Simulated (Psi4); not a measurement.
**B2O2 (diboron dioxide): levels of theory compared**

Wanted: a comparison of 3 runs (revSCAN/pcseg-1, B3LYP/6-31G*) of B2O2 (diboron dioxide). 

The results are computed with Psi4 1.11.

## 1. The structure to begin with

B2O2: 4 atoms, total charge 0, spin state singlet. As SMILES, `O=BB=O`. The shape comes from GFN2-xTB, which is rough for such elements, and wasn't checked as a minimum.

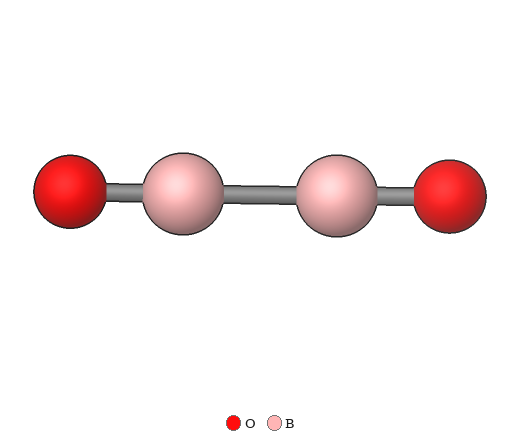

Viewed from a chosen angle; oxygen red, boron pink.

## 2. A single-point energy at revSCAN/pcseg-1 (ZORA, Cholesky decomposition) (run 1)

The input, input.json:

```json
{
 "schema_name": "qcschema_input",
 "schema_version": 1,
 "molecule": {
  "schema_name": "qcschema_molecule",
  "schema_version": 2,
  "symbols": ["O", "B", "B", "O"],
  "geometry": [-1.38603852, 0.85379716, 3.40551324, -0.56801388, 0.35715824, 1.37468127, 0.55758259, -0.34576319, -1.38193782, 1.39645091, -0.86519221, -3.3982567],
  "molecular_charge": 0,
  "molecular_multiplicity": 1
 },
 "driver": "energy",
 "model": {
  "method": "revscan",
  "basis": "pcseg-1"
 },
 "keywords": {
  "scf_type": "cd",
  "orbital_optimizer_package": "ooo",
  "relativistic": "zora"
 }
}
```

Started as:

```bash
$ psi4 --qcschema input.json -n 1 --memory 1600MB
```

stdout:

```text
Psi4 1.11 release

Relativistic analytic gradients are not implemented yet, re-routing to finite differences.

   => Loading Basis Set <=

    Name: PCSEG-1
    Role: ORBITAL
    Keyword: BASIS

         ---------------------------------------------------------
                                   SCF
                              RKS Reference
                        1 Threads,   1525 MiB Core
         ---------------------------------------------------------

  ==> Geometry <==

    Molecular point group: c1
    Full point group: C1

    Geometry (in Bohr), charge = 0, multiplicity = 1:

[... 83 lines left out ...]
    Weights Tolerance      =       1.00E-15
[... 51 lines left out ...]
   @RKS iter SAD:  -199.33507065388096   -1.99335e+02   0.00000e+00
[... 1 line left out ...]
   @RKS iter   2:  -199.92333856933737    0.00000e+00   4.21497e-02 EDIIS+DIIS
[... 1 line left out ...]
   @RKS iter   4:  -200.26900581120097   -9.84520e-02   1.84163e-03 ADIIS+DIIS
[... 1 line left out ...]
   @RKS iter   6:  -200.27359455552823   -6.15506e-05   4.87533e-05 DIIS
[... 1 line left out ...]
   @RKS iter   8:  -200.27359819800645   -3.64248e-06   3.42755e-06 DIIS
[... 1 line left out ...]
  Energy and wave function converged.
[... 32 lines left out ...]
  @RKS Final Energy:  -200.27359821541097
[... 3 lines left out ...]
    Nuclear Repulsion Energy =             67.3679121264862744
    One-Electron Energy =                -406.3357449125293215
    Two-Electron Energy =                 163.8794506644059084
    DFT Exchange-Correlation Energy =     -25.1852160937738034
    Empirical Dispersion Energy =           0.0000000000000000
    VV10 Nonlocal Energy =                  0.0000000000000000
    Total Energy =                       -200.2735982154109706

Computation Completed

Properties will be evaluated at   0.000000,   0.000000,   0.000000 [a0]

Properties computed using the SCF density matrix

 Multipole Moments:

 ------------------------------------------------------------------------------------
     Multipole            Electronic (a.u.)      Nuclear  (a.u.)        Total (a.u.)
 ------------------------------------------------------------------------------------

 L = 1.  Multiply by 2.5417464519 to convert [e a0] to [Debye]
 Dipole X            :         -0.0153858            0.0062520           -0.0091337
 Dipole Y            :          0.0168139           -0.0068359            0.0099781
 Dipole Z            :         -0.0107497            0.0043532           -0.0063965
 Magnitude           :                                                    0.0149634

 ------------------------------------------------------------------------------------

	total time  =          6 seconds =       0.10 minutes

    Psi4 run time: 0:00:05.84
```

The result, in JSON:

```text
{
 "driver": "energy",
 "model": {
  "method": "revscan",
  "basis": "pcseg-1"
 },
 "success": true,
 "return_result": -200.27359821541097,
 "properties": {
  "calcinfo_nbasis": 56,
  "calcinfo_nmo": 56,
  "calcinfo_nalpha": 13,
  "calcinfo_nbeta": 13,
  "calcinfo_natom": 4,
  "nuclear_repulsion_energy": 67.36791212648627,
  "return_energy": -200.27359821541097,
  "scf_one_electron_energy": -406.3357449125293,
  "scf_two_electron_energy": 163.8794506644059,
  "scf_xc_energy": -25.185216093773803,
  "scf_dipole_moment": [-0.00913373992716704, 0.009978071703431568, -0.006396542511602599],
  "scf_total_energy": -200.27359821541097,
  "scf_iterations": 9
 }
}
```

It took 6.6 s on 1 thread of AMD EPYC 9R45 (Zen 5), shared host; peak memory 0.62 GiB.

## 3. A single-point energy at revSCAN/pcseg-1 (ZORA, density fitting) (run 2)

The input, b2o2.xyz:

```xyz
4
B2O2
O     -0.733460     0.451810     1.802120
B     -0.300580     0.189000     0.727450
B      0.295060    -0.182970    -0.731290
O      0.738970    -0.457840    -1.798280
```

The input, run.py:

```python
import psi4

psi4.set_memory('1600 MB')
psi4.set_num_threads(1)
psi4.core.set_output_file('output.dat', False)

with open('b2o2.xyz') as f:
    atoms = ''.join(f.readlines()[2:])
mol = psi4.geometry('0 1\n' + atoms + '')

options = {'basis': 'pcseg-1', 'scf_type': 'disk_df', 'relativistic': 'zora'}
psi4.set_options(options)

E, wfn = psi4.energy('revscan', return_wfn=True)
print('E =', round(E, 9))
```

Started as:

```bash
$ python run.py
```

output.dat:

```text
Relativistic analytic gradients are not implemented yet, re-routing to finite differences.

   => Loading Basis Set <=

    Name: PCSEG-1
    Role: ORBITAL
    Keyword: BASIS

         ---------------------------------------------------------
                                   SCF
                              RKS Reference
                        1 Threads,   1525 MiB Core
         ---------------------------------------------------------

  ==> Geometry <==

    Molecular point group: c1
    Full point group: C1

    Geometry (in Angstrom), charge = 0, multiplicity = 1:

[... 148 lines left out ...]
                           Total Energy        Delta E     RMS |[F,P]|
[... 2 lines left out ...]
   @DF-RKS iter   1:  -199.92323612273577   -5.88243e-01   1.68258e-02 DIIS/ADIIS
[... 1 line left out ...]
   @DF-RKS iter   3:  -200.25636623537372   -2.53718e+00   3.55266e-03 DIIS/ADIIS
[... 1 line left out ...]
   @DF-RKS iter   5:  -200.27349212459276   -8.10820e-04   9.07810e-05 DIIS
[... 1 line left out ...]
   @DF-RKS iter   7:  -200.27350190148218   -8.08657e-07   2.46304e-05 DIIS
[... 1 line left out ...]
   @DF-RKS iter   9:  -200.27350269336966   -4.27065e-09   4.76168e-08 DIIS
[... 27 lines left out ...]
    Final Occupation by Irrep:
[... 5 lines left out ...]
  @DF-RKS Final Energy:  -200.27350269336966

   => Energetics <=

    Nuclear Repulsion Energy =             67.3679120625111807
    One-Electron Energy =                -406.3361164247983197
    Two-Electron Energy =                 163.8799448075224916
    DFT Exchange-Correlation Energy =     -25.1852431386050561
    Empirical Dispersion Energy =           0.0000000000000000
    VV10 Nonlocal Energy =                  0.0000000000000000
    Total Energy =                       -200.2735026933696645

Computation Completed

Properties will be evaluated at   0.000000,   0.000000,   0.000000 [a0]

Properties computed using the SCF density matrix

 Multipole Moments:

 ------------------------------------------------------------------------------------
     Multipole            Electronic (a.u.)      Nuclear  (a.u.)        Total (a.u.)
 ------------------------------------------------------------------------------------

 L = 1.  Multiply by 2.5417464519 to convert [e a0] to [Debye]
 Dipole X            :         -0.0153757            0.0062520           -0.0091236
 Dipole Y            :          0.0168237           -0.0068359            0.0099879
 Dipole Z            :         -0.0107878            0.0043532           -0.0064347
 Magnitude           :                                                    0.0149801

 ------------------------------------------------------------------------------------

	total time  =          5 seconds =       0.08 minutes
```

On the terminal:

```text
E = -200.273502693
```

It took 6.3 s on 1 thread of AMD EPYC 9R45 (Zen 5), shared host; peak memory 0.62 GiB.

## 4. The energy at B3LYP/6-31G(d) (Cartesian functions) (run 3)

The input, b2o2.py:

```python
import psi4

psi4.set_memory('1600 MB')
psi4.set_num_threads(1)
psi4.core.set_output_file('psi4.out', False)

molecule = psi4.geometry("""
0 1
O     -0.733460     0.451810     1.802120
B     -0.300580     0.189000     0.727450
B      0.295060    -0.182970    -0.731290
O      0.738970    -0.457840    -1.798280
symmetry c1
""")

options = {'basis': '6-31G*', 'puream': False, 'e_convergence': 1e-09, 'd_convergence': 1e-08, 'scf_type': 'pk', 'dft_radial_points': 99, 'dft_spherical_points': 590}
psi4.set_options(options)

E, wfn = psi4.energy("b3lyp", return_wfn=True)
print(f'b3lyp energy: {E:.10f} Eh')
```

Started as:

```bash
$ python b2o2.py
```

psi4.out:

```text
=> Loading Basis Set <=

    Name: 6-31G*
    Role: ORBITAL
    Keyword: BASIS

         ---------------------------------------------------------
                                   SCF
                              RKS Reference
                        1 Threads,   1525 MiB Core
         ---------------------------------------------------------

  ==> Geometry <==

    Molecular point group: c1
    Full point group: C1

    Geometry (in Angstrom), charge = 0, multiplicity = 1:

       Center              X                  Y                   Z               Mass
    ------------   -----------------  -----------------  -----------------  -----------------
         O           -0.733966598857     0.452366639367     1.801765523189    15.994914619570
         B           -0.301086598857     0.189556639367     0.727095523189    11.009305360000
         B            0.294553401143    -0.182413360633    -0.731644476811    11.009305360000
         O            0.738463401143    -0.457283360633    -1.798634476811    15.994914619570

  Running in c1 symmetry.

[... 81 lines left out ...]
    Weights Tolerance      =       1.00E-15
[... 49 lines left out ...]
   @RKS iter SAD:  -199.35533844426220   -1.99355e+02   0.00000e+00
[... 1 line left out ...]
   @RKS iter   2:  -197.97458534928919    1.93063e+00   3.78434e-02 ADIIS/DIIS
[... 1 line left out ...]
   @RKS iter   4:  -200.23666456541781   -1.36769e-02   6.26830e-04 ADIIS/DIIS
[... 1 line left out ...]
   @RKS iter   6:  -200.23734653361964   -4.16309e-05   3.09090e-05 DIIS
[... 1 line left out ...]
   @RKS iter   8:  -200.23734784916726   -4.78064e-07   3.02180e-07 DIIS
[... 1 line left out ...]
   @RKS iter  10:  -200.23734784929226   -3.49587e-12   7.55496e-09 DIIS
[... 26 lines left out ...]
    Final Occupation by Irrep:
[... 5 lines left out ...]
  @RKS Final Energy:  -200.23734784929226

   => Energetics <=

    Nuclear Repulsion Energy =             67.3679120625111807
    One-Electron Energy =                -406.3813915956010305
    Two-Electron Energy =                 159.2350028952441789
    DFT Exchange-Correlation Energy =     -20.4588712114466169
    Empirical Dispersion Energy =           0.0000000000000000
    VV10 Nonlocal Energy =                  0.0000000000000000
    Total Energy =                       -200.2373478492922629

Computation Completed

Properties will be evaluated at   0.000000,   0.000000,   0.000000 [a0]

Properties computed using the SCF density matrix

 Multipole Moments:

 ------------------------------------------------------------------------------------
     Multipole            Electronic (a.u.)      Nuclear  (a.u.)        Total (a.u.)
 ------------------------------------------------------------------------------------

 L = 1.  Multiply by 2.5417464519 to convert [e a0] to [Debye]
 Dipole X            :         -0.0146110            0.0062520           -0.0083590
 Dipole Y            :          0.0159854           -0.0068359            0.0091496
 Dipole Z            :         -0.0102398            0.0043532           -0.0058866
 Magnitude           :                                                    0.0137200

 ------------------------------------------------------------------------------------

	total time  =          3 seconds =       0.05 minutes
```

The script printed:

```text
b3lyp energy: -200.2373478493 Eh
```

It took 3.6 s on 1 thread of AMD EPYC 9R45 (Zen 5), shared host; peak memory 0.56 GiB.

## 5. The series

```
run                                           level  integrals  integral approximation  orbital optimizer package  energy (Eh)  dipole moment (D)  HOMO energy (eV)  LUMO energy (eV)  wall time
  1  revSCAN/pcseg-1 (ZORA, Cholesky decomposition)         cd                Cholesky                        ooo  -200.273598               0.04             -9.96             -2.94      6.6 s
  2         revSCAN/pcseg-1 (ZORA, density fitting)    disk_df       program's default                          –  -200.273503               0.04             -9.96             -2.94      6.3 s
  3              B3LYP/6-31G* (Cartesian functions)         pk                    none                          –  -200.237348               0.03            -10.41             -2.16      3.6 s
```

## 6. Results

| quantity | value |
| --- | --- |
| run 3: total energy | -200.23735 Eh |
| run 3: dipole moment | 0.03 D |
| run 3: HOMO energy | -10.41 eV |
| run 3: LUMO energy | -2.16 eV |
| run 3: HOMO–LUMO gap | 8.24 eV |

What this shows: The HOMO–LUMO gap runs from 7.01 eV (revSCAN/pcseg-1) to 8.24 eV (B3LYP/6-31G*). Basis or surroundings differ between these two runs. Totals of different functionals can't be ranked against each other. All runs together took 17 s, the longest 6.6 s.
